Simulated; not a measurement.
Run report: ThMg$_{2}$, band-structure calculation (part 2 of 2)

ThMg$_{2}$ (slab, 18 atoms in the cell); DFT PBEsol, scalar-relativistic, plane waves, PAW, no spin polarisation; cutoff 420 eV, 6×6×1 k-mesh, Gaussian smearing of 0.1 eV. It belongs to a series of runs on one base structure; here: bands of the relaxed slab.

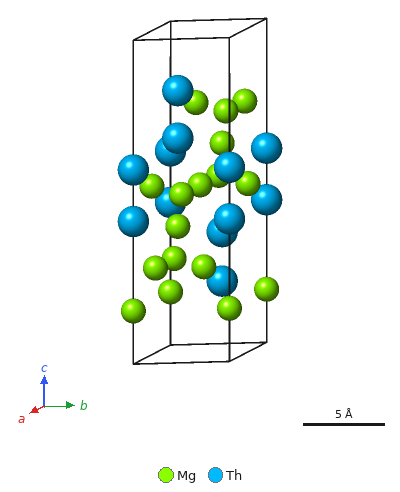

Fig. 1: The input geometry (spheres-only view of the cell of the calculation, with the vacuum cut short, seen slightly off an axis).

### Output, continued
```
  k-point 1: bands = ["-72.3570", "-71.5285", "-71.4605", "-71.4570", "-71.4568", "-71.4542", "-71.4037", "-71.4004", "-71.4002", "-71.3943", "-71.3910", "-71.3907", "-39.3255", "-39.2889", "-39.2889", "-38.5069", "-38.4586", "-38.4585", "-38.4476", "-38.4330", "-38.4202", "-38.4181", "-38.4173", "-38.4118", "-38.4101", "-38.3944", "-38.3869", "-38.3868", "-38.3836", "-38.3699", "-38.3686", "-38.3632", "-38.3611", "-38.3559", "-38.3517", "-38.3496", "-38.3482", "-38.3435", "-38.3427", "-38.3427",
      "-38.3390", "-38.3387", "-38.3264", "-38.3251", "-38.3137", "-38.3072", "-38.3059", "-38.2934", "-36.9633", "-36.8007", "-36.3071", "-36.2023", "-36.0790", "-36.0041", "-15.5549", "-15.2311", "-14.7858", "-14.7491", "-14.7471", "-14.5661", "-14.5652", "-14.3011", "-14.2823", "-14.1817", "-14.1609", "-13.8395", "-13.8050", "-13.7844", "-13.7336", "-13.5251", "-13.4843", "-13.3192", "-2.4493", "-1.9121", "-1.3012", "-0.2137", "0.5384", "0.8317", "1.0666", "1.2543",
      "1.2919", "1.6097", "1.7014", "2.0604", "2.0780", "2.3420", "2.3596", "2.4544", "2.4881", "2.5830", "2.7463", "2.7700", "2.8370", "3.0453", "3.1914", "3.2747", "3.3558", "3.4827", "3.5472", "3.7581", "3.8411", "3.9847", "4.0585", "4.3292", "4.3989", "4.5012", "4.5571", "4.5961", "4.6504", "4.6712", "4.6778", "4.6978", "4.7377", "4.7669", "4.7929", "4.7992", "4.8204", "4.8413", "4.8771", "4.8978",
      "4.9913", "4.9940", "5.0550", "5.0843", "5.1117", "5.1407", "5.2183", "5.2330", "5.3252", "5.4279", "5.4510", "5.5150", "5.6228", "5.6317", "5.7177", "5.7482", "5.7830", "5.8023", "5.8048", "5.8723", "5.8868", "5.9287", "5.9376", "5.9580", "6.0697", "6.0998", "6.1270", "6.1469", "6.2266", "6.5135", "6.6083", "6.6831", "6.8339", "7.0636", "7.0665", "7.1405", "7.2731", "7.3521", "7.4566", "7.6508",
      "7.8106", "7.8718", "8.0046", "8.1093", "8.2214", "8.2915", "8.3754", "8.4380"]
  k-point 2: bands = ["-72.3570", "-71.5285", "-71.4599", "-71.4576", "-71.4568", "-71.4542", "-71.4032", "-71.4010", "-71.4002", "-71.3938", "-71.3915", "-71.3907", "-39.3255", "-39.2890", "-39.2889", "-38.5066", "-38.4588", "-38.4585", "-38.4420", "-38.4323", "-38.4206", "-38.4193", "-38.4171", "-38.4144", "-38.4089", "-38.3902", "-38.3868", "-38.3859", "-38.3780", "-38.3717", "-38.3676", "-38.3670", "-38.3596", "-38.3582", "-38.3560", "-38.3485", "-38.3473", "-38.3443", "-38.3424", "-38.3421",
      "-38.3396", "-38.3384", "-38.3286", "-38.3247", "-38.3159", "-38.3089", "-38.3049", "-38.2958", "-36.9629", "-36.8005", "-36.3057", "-36.2000", "-36.0812", "-36.0054", "-15.5555", "-15.2323", "-14.8022", "-14.7516", "-14.7489", "-14.5713", "-14.5683", "-14.3216", "-14.2711", "-14.2050", "-14.1342", "-13.9090", "-13.8216", "-13.7837", "-13.7098", "-13.4851", "-13.4702", "-13.3053", "-1.8476", "-1.3764", "-0.9325", "-0.3439", "0.0038", "0.3376", "0.7157", "1.1233",
      "1.4271", "1.5310", "1.7191", "1.7858", "2.0603", "2.1577", "2.4232", "2.5446", "2.5635", "2.7647", "2.7886", "2.9339", "3.0100", "3.1801", "3.3342", "3.5050", "3.6199", "3.7651", "3.8230", "3.8866", "3.9972", "4.0362", "4.1496", "4.2393", "4.2497", "4.3367", "4.4159", "4.4771", "4.5174", "4.5668", "4.5751", "4.6355", "4.6551", "4.6821", "4.7058", "4.7477", "4.7759", "4.8220", "4.8256", "4.8821",
      "4.9216", "4.9312", "4.9622", "4.9782", "5.0826", "5.0849", "5.1069", "5.1759", "5.3004", "5.3843", "5.4653", "5.4973", "5.5686", "5.5776", "5.6308", "5.7045", "5.7146", "5.7364", "5.8118", "5.8255", "5.8574", "5.9427", "5.9433", "5.9774", "6.0457", "6.0458", "6.0972", "6.1709", "6.2513", "6.2958", "6.4041", "6.5694", "6.7103", "6.7104", "6.8474", "6.9700", "7.0855", "7.1726", "7.3777", "7.5028",
      "7.5665", "7.7602", "7.8124", "8.0302", "8.1178", "8.3185", "8.4513", "8.5292"]
  k-point 6: bands = ["-72.3570", "-71.5285", "-71.4592", "-71.4583", "-71.4568", "-71.4542", "-71.4021", "-71.4020", "-71.4002", "-71.3928", "-71.3925", "-71.3907", "-39.3255", "-39.2890", "-39.2889", "-38.5064", "-38.4588", "-38.4586", "-38.4339", "-38.4318", "-38.4271", "-38.4181", "-38.4169", "-38.4168", "-38.4075", "-38.3881", "-38.3872", "-38.3772", "-38.3771", "-38.3735", "-38.3685", "-38.3652", "-38.3645", "-38.3619", "-38.3577", "-38.3474", "-38.3459", "-38.3455", "-38.3422", "-38.3409",
      "-38.3408", "-38.3381", "-38.3306", "-38.3209", "-38.3207", "-38.3106", "-38.3011", "-38.3002", "-36.9626", "-36.8003", "-36.3045", "-36.1982", "-36.0829", "-36.0064", "-15.5559", "-15.2331", "-14.8109", "-14.7598", "-14.7465", "-14.5779", "-14.5693", "-14.3271", "-14.3259", "-14.1250", "-14.1055", "-14.0023", "-13.8823", "-13.7328", "-13.6939", "-13.4637", "-13.4611", "-13.2959", "-0.8699", "-0.8663", "-0.5826", "-0.2727", "-0.2545", "-0.1249", "0.4827", "0.5503",
      "0.6575", "1.5077", "1.5514", "1.5776", "1.9473", "2.3001", "2.5833", "2.7281", "2.8038", "2.8124", "2.9285", "2.9953", "3.0409", "3.3836", "3.3958", "3.4980", "3.5649", "3.6599", "3.8058", "4.0205", "4.0498", "4.0835", "4.1035", "4.2869", "4.3116", "4.3311", "4.4232", "4.4555", "4.5368", "4.5374", "4.5717", "4.5936", "4.5970", "4.6594", "4.6790", "4.7310", "4.7661", "4.8054", "4.8064", "4.8563",
      "4.8697", "4.9229", "4.9733", "5.0441", "5.0444", "5.1028", "5.1158", "5.2308", "5.2508", "5.2683", "5.3731", "5.3806", "5.4481", "5.5756", "5.5866", "5.6666", "5.6766", "5.7269", "5.8586", "5.8895", "5.9183", "5.9917", "6.0259", "6.0393", "6.0607", "6.0797", "6.1061", "6.1548", "6.1682", "6.4043", "6.4486", "6.5527", "6.6276", "6.6617", "6.7235", "6.7838", "7.0857", "7.1047", "7.3637", "7.4427",
      "7.4513", "7.5652", "8.1217", "8.1704", "8.1773", "8.2095", "8.2498", "8.3536"]
--- Löwdin populations: 18 sites ---
  site symbol       q [e]
     0     Mg      9.3252
     1     Th     13.1691
     2     Mg      9.0798
     3     Mg      9.0798
     4     Mg      9.0798
     5     Th     13.2924
     6     Mg      9.0697
     7     Th     13.2889
     8     Mg      9.0430
     9     Mg      9.0430
    10     Mg      9.0430
    11     Th     13.3046
    12     Mg      9.0737
    13     Th     13.2843
    14     Mg      9.0463
    15     Mg      9.0463
    16     Mg      9.0463
    17     Th     12.9005
  spilling = 0.019709 (of n_electrons = 192.000000)
--- Occupation matrices: 6 shells (Löwdin-built; ε = 2.00e-2, provisional) ---
  Th1 f_5F: site group C3v (3m)
  Th1 f_5F -      Tr n = 0.1684  λ = 0.018 0.022 0.022 0.022 0.024 0.024 0.038  [7× z3 0.14 E(0.57)]
  Th5 f_5F: site group C3v (3m)
  Th5 f_5F -      Tr n = 0.2283  λ = 0.021 0.026 0.029 0.029 0.032 0.045 0.045  [7× z3 0.14 E(0.57)]
  Th7 f_5F: site group C3v (3m)
  Th7 f_5F -      Tr n = 0.2066  λ = 0.019 0.025 0.025 0.028 0.034 0.038 0.038  [7× z3 0.14 (T1 0.43) E(0.57)]
  Th11 f_5F: site group C3v (3m)
  Th11 f_5F -      Tr n = 0.1990  λ = 0.021 0.023 0.023 0.028 0.031 0.037 0.037  [7× z3 0.14 (T1 0.43) E(0.57)]
  Th13 f_5F: site group C3v (3m)
  Th13 f_5F -      Tr n = 0.2287  λ = 0.020 0.025 0.031 0.032 0.032 0.045 0.045  [7× z3 0.14 E(0.57)]
  Th17 f_5F: site group C3v (3m)
  Th17 f_5F -      Tr n = 0.1792  λ = 0.006 0.020 0.024 0.024 0.032 0.032 0.041  [7× z3 0.14 E(0.57)]
  Tr n, λ and their labels are of the run-group-symmetrised matrices; stabiliser: 12 of 12 elements of G0×{1,Θ} (closed), max defect 2.5e-16 at τ = 4.2e-3
```

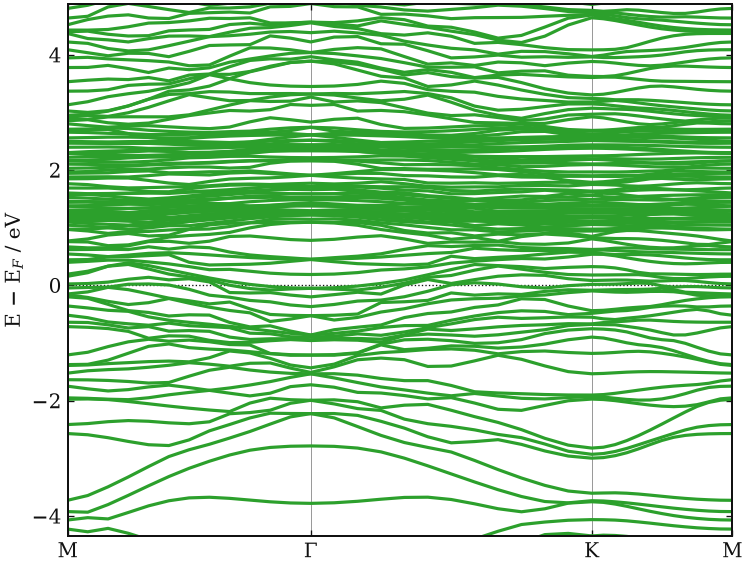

Fig. 2: Band structure along M–Γ–K–M, with energies from the Fermi level. Bands cross the Fermi level: a metal at this level of theory.

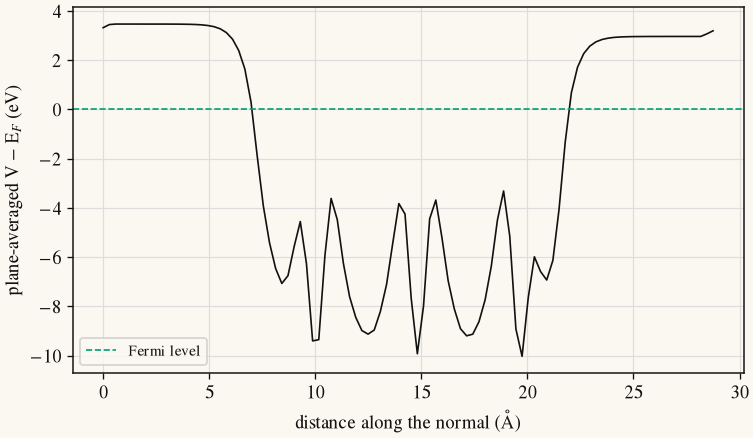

Fig. 3: Plane average of the electrostatic potential energy of an electron across the cell, from the Fermi level. The vacuum level lies 2.96 eV above the Fermi level on the upper side and 3.47 eV on the lower.

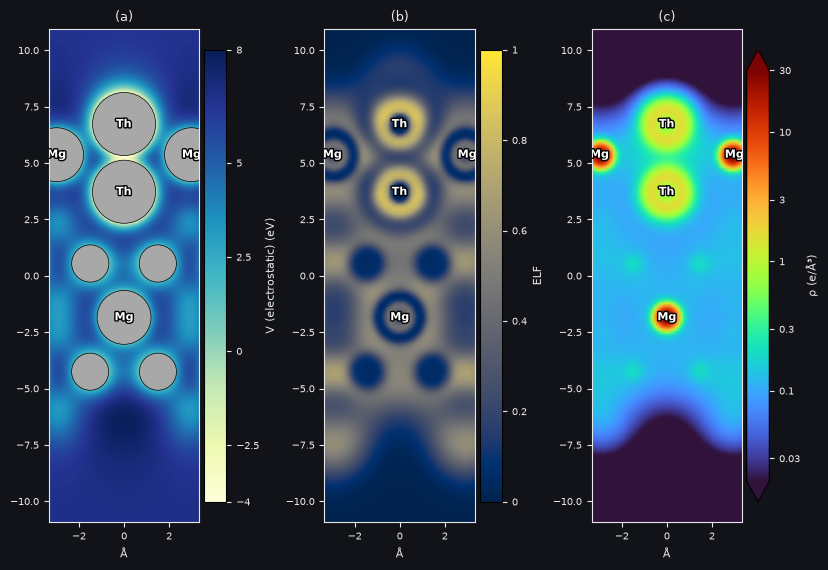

Fig. 4: (a) electrostatic potential (local pseudopotential plus Hartree) felt by an electron; (b) electron localisation function; (c) valence electron density on the (100) plane of the calculation cell, a cut from vacuum to vacuum. Grey discs, where drawn, cover atomic cores. Atoms in the plane: Mg and Th. Th–Th (3.00 Å): the density is about 0.35 e/Å³ at the midpoint; the ELF is about 0.20 at the midpoint; no shared electron pair. The density dies away to nearly zero in the vacuum. The strong features right at Th lie inside the PAW spheres (semicore, d or f shells) and say nothing about bonding. The plotted fields are those of the smooth pseudo-waves, so they aren't physical inside the PAW spheres.

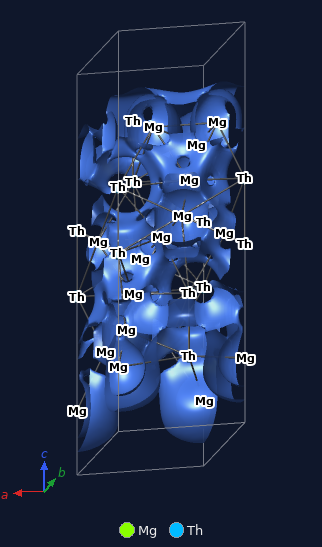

Fig. 5: Isosurface of the electron localisation function at 0.45 (blue), seen at an oblique angle. Core shells and regions of very low density are left out. Sticks mark near contacts. Counts are for one cell; the picture repeats the cell along the surface. Along the contacts the grid gives the following. Mg–Mg (2.94 Å): the ELF is about 0.60 at the midpoint, as expected for nearly free electrons, as in a simple metal. Th–Th (3.00 Å): the ELF is about 0.20 at the midpoint; no shared electron pair.

This output came from the following input.

### Input file
```yaml
crystal:
  lattice:
    - [5.9813262107, 0.0, 0.0]
    - [-2.9906631054, 5.1799804468, 0.0]
    - [0.0, 0.0, 29.0407306514]
  atoms:
    - { symbol: Mg, position: [0.0, 0.0, 0.2598070835] }
    - { symbol: Th, position: [0.3333333333, 0.6666666667, 0.2932067206] }
    - { symbol: Mg, position: [0.8343114096, 0.1656885904, 0.3452151] }
    - { symbol: Mg, position: [0.8343114096, 0.6686228192, 0.3452151] }
    - { symbol: Mg, position: [0.3313771808, 0.1656885904, 0.3452151] }
    - { symbol: Th, position: [0.3333333333, 0.6666666667, 0.4008832581] }
    - { symbol: Mg, position: [0.6666666667, 0.3333333333, 0.4281786472] }
    - { symbol: Th, position: [0.0, 0.0, 0.4544971555] }
    - { symbol: Mg, position: [0.4996891245, 0.5003108755, 0.5104536044] }
    - { symbol: Mg, position: [0.4996891245, -0.000621751, 0.5104536044] }
    - { symbol: Mg, position: [0.000621751, 0.5003108755, 0.5104536044] }
    - { symbol: Th, position: [0.0, 0.0, 0.5666902391] }
    - { symbol: Mg, position: [0.3333333333, 0.6666666667, 0.5932675585] }
    - { symbol: Th, position: [0.6666666667, 0.3333333333, 0.6200284143] }
    - { symbol: Mg, position: [0.1639889871, 0.8360110129, 0.6766228737] }
    - { symbol: Mg, position: [0.1639889871, 0.3279779743, 0.6766228737] }
    - { symbol: Mg, position: [0.6720220257, 0.8360110129, 0.6766228737] }
    - { symbol: Th, position: [0.6666666667, 0.3333333333, 0.7235030494] }
basis:
  ecutwfc: 420
kpoints:
  mp_grid: { grid: [6, 6, 1] }
  band_path:
    path:
      - [0.5, 0, 0]
      - [0, 0, 0]
      - [0.3333333333333, 0.3333333333333, 0]
      - [0.5, 0, 0]
    npoints: 12
hamiltonian:
  xc: pbesol
scf:
  occupations: { method: gaussian, width: 0.1 }
  n_extra_bands: 72
output:
  forces: true
  eigenvalues: true
  hubbard: { sites: [{ species: Th, l: f }] }
  populations: true
  fatbands: true
  write_density: true
  write_potential: true
  elf: true
  volumetric_format: npy
efield:
  axis: 3
  dipole_correction: true
  ramp_width: 0.04
```

Command:
```bash
dft run input.yaml --threads 4 --pin off --max-ram 7168MiB --backend cpu --events-out ev --progress --plain --runs-dir out
```

### Results in brief

```csv
quantity,value
outcome,converged
electrons treated,192
free energy,−101275.2519 eV
"work function, top face",2.96 eV
"work function, bottom face",3.47 eV
Fermi energy,3.481 eV
gap on the k-point mesh,none (metallic)
work function (upper face),2.96 eV
largest force (length of the vector),0.013 eV/Å
hardware,"4 threads of Arm Neoverse N1, 98 GiB of memory available, shared host"
wall time,11 min (CPU time 43 min)
peak memory,5.2 GiB
```

The program warns: the exchange-correlation potential is rough where the density is thin. Spin–orbit coupling is left out, which matters for Th.
